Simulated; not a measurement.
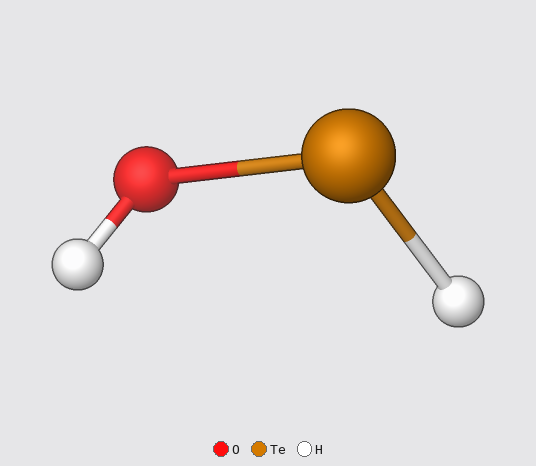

Ball-and-stick drawing of a structure.

Computed geometry: PBE0-D4/def2-TZVP optimisation. No frequency run is at hand to confirm it as a minimum.

Identify the structure.

The molecule is H2OTe. As SMILES it reads `O[TeH]`. The point group is C1. Coordination: 1 O bent; 1 Te bent.

Time and hardware: the PBE0-D4/def2-TZVP relaxation behind this (4 atoms in its input) took 5.5 s of wall time on 2 threads of Intel Xeon 6975P-C. The host was shared, so the time is rough. The program was a development build.
